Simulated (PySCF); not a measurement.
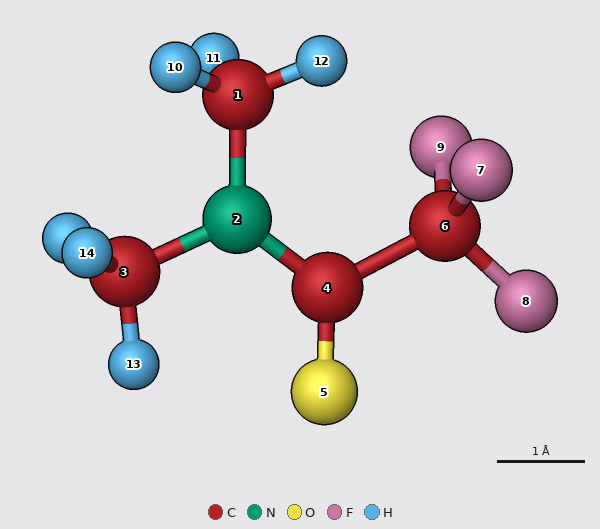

Fig. 1: The input geometry (ball-and-stick view, seen at a tilt; atoms are numbered from 1 in the order of the input). Bond lengths as drawn: C–C 1.56 Å, C–F 1.33 to 1.35 Å, C–H 1.09 Å, C–N 1.34 to 1.45 Å and C–O 1.21 Å.

# Geometry relaxation, with input and output: C₄H₆F₃NO

The run: geometry relaxation of C₄H₆F₃NO (2,2,2-trifluoro-n,n-dimethylacetamide), SMILES CN(C)C(=O)C(F)(F)F. Method and program: PBE0-D3(BJ)/def2-SVP geometry optimisation, gas phase (PySCF 2.14.0).

Log
```
step   0  E = -584.52013316  max force = 0.016401
step   1  E = -584.52093341  max force = 0.007761
step   2  E = -584.52138873  max force = 0.003283
step   3  E = -584.52153277  max force = 0.001235
step   4  E = -584.52154787  max force = 0.001164
step   5  E = -584.52154727  max force = 0.000795
step   6  E = -584.52156430  max force = 0.000776
step   7  E = -584.52157478  max force = 0.000380
optimisation converged
```

Trajectory as extended XYZ (Å, eV, eV/Å), 8 frames, from step=0 to step=7
```
15
Properties=species:S:1:pos:R:3:forces:R:3 step=0 energy=-15905.60298
C    -0.7676    0.9237   -0.7634    0.1272  -0.2634   0.0787
N    -0.4332   -0.1472    0.1473   -0.7352   0.1526  -0.0849
C    -1.5580   -0.9294    0.6170    0.4326   0.1377  -0.0491
C     0.7972   -0.5325    0.5056    0.7385   0.0801   0.0331
O     1.0563   -1.4504    1.2509    0.1101  -0.0637   0.0180
C     1.9711    0.2842   -0.1063    0.8434   0.2752  -0.2510
F     1.9834    1.5679    0.3021   -0.2367  -0.3280   0.0840
F     3.1391   -0.2432    0.2376   -0.4866  -0.0032   0.0280
F     1.9321    0.3126   -1.4522   -0.2130  -0.1555   0.2900
H    -1.6923    1.3885   -0.4209   -0.2696   0.1779   0.0799
H    -0.9227    0.5348   -1.7735   -0.1039  -0.0340  -0.3321
H     0.0002    1.6900   -0.7981    0.2264   0.2113   0.0163
H    -1.1812   -1.7374    1.2403    0.0799  -0.2191   0.1605
H    -2.2308   -0.3016    1.2025   -0.2761   0.1897   0.1938
H    -2.1024   -1.3441   -0.2327   -0.2369  -0.1577  -0.2652
15
Properties=species:S:1:pos:R:3:forces:R:3 step=1 energy=-15905.62476
C    -0.7685    0.9323   -0.7884   -0.0293   0.0146   0.0034
N    -0.4372   -0.1753    0.0786    0.0759   0.0191  -0.0112
C    -1.5455   -0.9932    0.5131   -0.0713   0.0078   0.0119
C     0.8119   -0.5674    0.4320    0.0231  -0.1578   0.0215
O     1.0683   -1.5575    1.0825   -0.0443   0.0685  -0.0432
C     1.9870    0.3566    0.0238   -0.3539  -0.0370   0.3991
F     1.8375    1.5458    0.6302    0.1287   0.0720  -0.1441
F     3.1202   -0.1713    0.4280    0.1477   0.0424  -0.1241
F     2.0523    0.5666   -1.2917    0.0838  -0.0042  -0.0754
H    -1.6867    1.4121   -0.4161    0.0192   0.0066   0.0007
H    -0.9554    0.5900   -1.8211   -0.0113   0.0208  -0.0020
H     0.0177    1.6928   -0.8079    0.0050  -0.0155   0.0092
H    -1.1589   -1.8138    1.1281    0.0067  -0.0022  -0.0242
H    -2.2486   -0.3886    1.1111    0.0023  -0.0289  -0.0241
H    -2.0917   -1.4090   -0.3505    0.0176  -0.0061   0.0026
15
Properties=species:S:1:pos:R:3:forces:R:3 step=2 energy=-15905.63715
C    -0.7635    0.9463   -0.7631    0.0014   0.0197  -0.0136
N    -0.4402   -0.1704    0.0958    0.0036  -0.0079  -0.0299
C    -1.5522   -1.0034    0.4943   -0.0029  -0.0179  -0.0012
C     0.8049   -0.5584    0.4674    0.0610   0.0182   0.0598
O     1.0572   -1.5337    1.1397   -0.0074   0.0169  -0.0494
C     1.9820    0.3471    0.0201    0.0166   0.1217   0.0505
F     1.8628    1.5759    0.5489    0.0328  -0.0383   0.0241
F     3.1287   -0.1604    0.4162    0.0017  -0.0569   0.1202
F     2.0412    0.4892   -1.3062   -0.1112  -0.0354  -0.1688
H    -1.6872    1.4197   -0.3973    0.0066   0.0026   0.0118
H    -0.9345    0.6214   -1.8040   -0.0084  -0.0050   0.0079
H     0.0215    1.7079   -0.7578   -0.0048  -0.0081  -0.0064
H    -1.1697   -1.8308    1.1023   -0.0022  -0.0047   0.0061
H    -2.2769   -0.4183    1.0843    0.0056  -0.0071  -0.0033
H    -2.0716   -1.4119   -0.3887    0.0075   0.0020  -0.0078
15
Properties=species:S:1:pos:R:3:forces:R:3 step=3 energy=-15905.64106
C    -0.7667    0.9556   -0.7518    0.0003   0.0024   0.0106
N    -0.4407   -0.1621    0.1056   -0.0244   0.0014  -0.0197
C    -1.5484   -1.0105    0.4851    0.0130  -0.0138  -0.0153
C     0.8035   -0.5420    0.4880   -0.0128   0.0123  -0.0095
O     1.0532   -1.5145    1.1640    0.0238  -0.0124   0.0112
C     1.9820    0.3460    0.0163    0.0444   0.0596   0.0221
F     1.8892    1.5891    0.5144    0.0112  -0.0635  -0.0243
F     3.1249   -0.1694    0.4173   -0.0199   0.0043   0.0166
F     2.0194    0.4473   -1.3179   -0.0328  -0.0003  -0.0081
H    -1.6934    1.4230   -0.3864   -0.0008   0.0081   0.0081
H    -0.9329    0.6335   -1.7941   -0.0061  -0.0092   0.0060
H     0.0143    1.7208   -0.7407    0.0100  -0.0008  -0.0060
H    -1.1643   -1.8383    1.0918   -0.0025   0.0043   0.0078
H    -2.2886   -0.4396    1.0688   -0.0014   0.0045   0.0056
H    -2.0492   -1.4185   -0.4088   -0.0018   0.0028  -0.0052
15
Properties=species:S:1:pos:R:3:forces:R:3 step=4 energy=-15905.64148
C    -0.7658    0.9569   -0.7468    0.0000   0.0101   0.0080
N    -0.4406   -0.1619    0.1091   -0.0039  -0.0448   0.0204
C    -1.5483   -1.0120    0.4842    0.0114  -0.0038  -0.0117
C     0.8041   -0.5408    0.4923    0.0349   0.0391  -0.0185
O     1.0618   -1.5108    1.1691   -0.0599  -0.0079   0.0034
C     1.9797    0.3463    0.0123    0.0142   0.0161   0.0115
F     1.8920    1.5910    0.5032    0.0052  -0.0093  -0.0020
F     3.1241   -0.1678    0.4109   -0.0077   0.0064  -0.0214
F     2.0049    0.4395   -1.3232    0.0195  -0.0037  -0.0015
H    -1.6887    1.4291   -0.3773    0.0016   0.0044   0.0063
H    -0.9382    0.6334   -1.7876   -0.0082  -0.0015   0.0023
H     0.0194    1.7181   -0.7402   -0.0065  -0.0057  -0.0093
H    -1.1658   -1.8398    1.0919    0.0027   0.0002   0.0062
H    -2.2908   -0.4422    1.0661   -0.0017   0.0003   0.0034
H    -2.0455   -1.4188   -0.4124   -0.0017  -0.0002   0.0028
15
Properties=species:S:1:pos:R:3:forces:R:3 step=5 energy=-15905.64146
C    -0.7726    0.9592   -0.7423    0.0048   0.0030   0.0115
N    -0.4411   -0.1595    0.1107    0.0241   0.0116  -0.0095
C    -1.5453   -1.0138    0.4858   -0.0007   0.0028  -0.0004
C     0.8055   -0.5352    0.4914   -0.0323  -0.0203   0.0294
O     1.0568   -1.5059    1.1699    0.0257   0.0053   0.0006
C     1.9849    0.3460    0.0073   -0.0378  -0.0307  -0.0094
F     1.9077    1.5917    0.4923   -0.0272   0.0409   0.0150
F     3.1269   -0.1729    0.4051    0.0073  -0.0148  -0.0377
F     2.0032    0.4329   -1.3293    0.0402  -0.0053   0.0080
H    -1.6891    1.4361   -0.3622    0.0054   0.0047   0.0002
H    -0.9592    0.6325   -1.7796   -0.0108   0.0099  -0.0045
H     0.0159    1.7172   -0.7480    0.0003  -0.0071  -0.0070
H    -1.1603   -1.8398    1.0943    0.0017   0.0020  -0.0027
H    -2.2899   -0.4465    1.0679   -0.0005  -0.0012  -0.0024
H    -2.0410   -1.4217   -0.4115   -0.0004  -0.0006   0.0090
15
Properties=species:S:1:pos:R:3:forces:R:3 step=6 energy=-15905.64192
C    -0.7728    0.9592   -0.7423   -0.0026  -0.0013   0.0135
N    -0.4409   -0.1605    0.1096    0.0175   0.0060  -0.0157
C    -1.5447   -1.0130    0.4897   -0.0087   0.0050  -0.0010
C     0.8059   -0.5377    0.4874   -0.0158  -0.0061   0.0239
O     1.0589   -1.5085    1.1653    0.0162   0.0054  -0.0044
C     1.9838    0.3456    0.0039   -0.0217  -0.0399  -0.0148
F     1.9029    1.5900    0.4929   -0.0070   0.0218   0.0027
F     3.1264   -0.1736    0.3995    0.0137  -0.0011  -0.0077
F     2.0055    0.4352   -1.3323    0.0109   0.0086   0.0057
H    -1.6839    1.4416   -0.3561    0.0029   0.0050   0.0023
H    -0.9693    0.6334   -1.7781   -0.0080   0.0020   0.0005
H     0.0194    1.7129   -0.7550    0.0018  -0.0055  -0.0055
H    -1.1580   -1.8380    1.0985    0.0006   0.0010  -0.0025
H    -2.2869   -0.4441    1.0733    0.0002   0.0000  -0.0019
H    -2.0440   -1.4223   -0.4047   -0.0002  -0.0011   0.0048
15
Properties=species:S:1:pos:R:3:forces:R:3 step=7 energy=-15905.64221
C    -0.7753    0.9580   -0.7397    0.0122   0.0089   0.0080
N    -0.4389   -0.1618    0.1101   -0.0192  -0.0020  -0.0195
C    -1.5443   -1.0099    0.4950    0.0087  -0.0114   0.0123
C     0.8086   -0.5411    0.4832    0.0087   0.0051   0.0028
O     1.0655   -1.5120    1.1594   -0.0120   0.0035  -0.0048
C     1.9845    0.3436   -0.0027    0.0023  -0.0123  -0.0163
F     1.9011    1.5871    0.4899    0.0037   0.0057  -0.0011
F     3.1293   -0.1744    0.3884    0.0020   0.0026   0.0089
F     2.0060    0.4377   -1.3386   -0.0134   0.0029   0.0044
H    -1.6782    1.4472   -0.3430    0.0026   0.0040   0.0055
H    -0.9877    0.6316   -1.7723   -0.0052  -0.0045   0.0043
H     0.0211    1.7065   -0.7653    0.0068   0.0005  -0.0058
H    -1.1582   -1.8350    1.1039   -0.0013  -0.0039   0.0017
H    -2.2831   -0.4377    1.0798    0.0026   0.0019   0.0005
H    -2.0481   -1.4196   -0.3965    0.0015  -0.0009  -0.0008
```

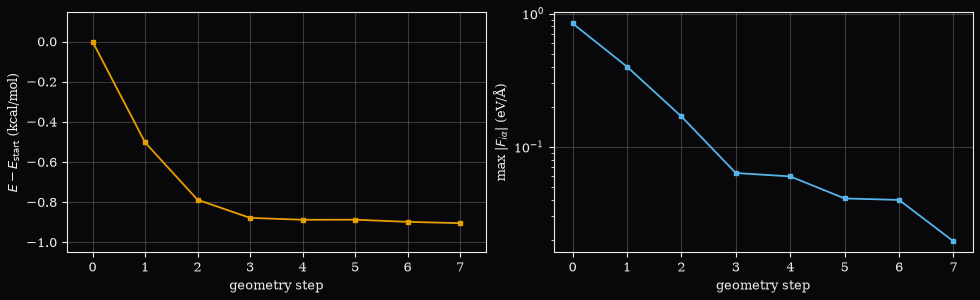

Fig. 2: Progress of the relaxation, step by step (steps are counted from 0).

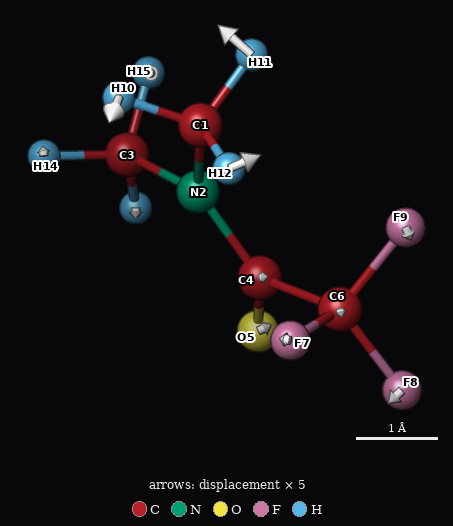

Fig. 3: The starting structure with the displacements as white arrows, magnified 5 times (ball-and-stick view, seen at a tilt). The two geometries are laid on each other by the best rigid fit. The energy falls by 0.90 kcal/mol in 7 geometry steps. Largest force component: 0.84 eV/Å at the start, 0.019 eV/Å at the end. H11 moves most after the best rigid fit: 0.12 Å. Largest moves by element: H 0.12 Å, F 0.05 Å, O 0.04 Å, C 0.02 Å, N 0.01 Å. Among the contacts that change: N2–C4 1.338 → 1.356 Å, C6–F8 1.327 → 1.316 Å, C1–H10 1.090 → 1.101 Å, C1–H12 1.085 → 1.093 Å. (Atoms are counted from 1 in the order of the input.)

The run was set up as follows.

Input file
```
{"job": {"xc": "PBE0", "basis": "def2-SVP", "d3": "d3bj", "grid": 1, "kind": "geom"}, "charge": 0, "multiplicity": 1}
C     -0.767614     0.923741    -0.763433
N     -0.433240    -0.147168     0.147297
C     -1.557962    -0.929393     0.617018
C      0.797163    -0.532525     0.505643
O      1.056265    -1.450359     1.250852
C      1.971133     0.284154    -0.106343
F      1.983380     1.567858     0.302072
F      3.139083    -0.243231     0.237575
F      1.932122     0.312579    -1.452152
H     -1.692262     1.388550    -0.420946
H     -0.922750     0.534844    -1.773463
H      0.000239     1.690039    -0.798073
H     -1.181203    -1.737431     1.240301
H     -2.230763    -0.301563     1.202522
H     -2.102418    -1.344117    -0.232693
```

The first line tells a small driver script what to run in PySCF; the rest is the geometry in Å.

Launched with:
```bash
OMP_NUM_THREADS=1 python <driver script> task.json out
```

Key numbers

```tsv
quantity	value
outcome	converged
total energy	−584.521575 hartree
dipole moment	4.06 D
point group	C1
hardware	1 CPU thread, shared host
wall time	85 s
peak memory	0.63 GiB
```

Hardware used: one thread of Arm Neoverse V1. The machine was shared with other jobs.
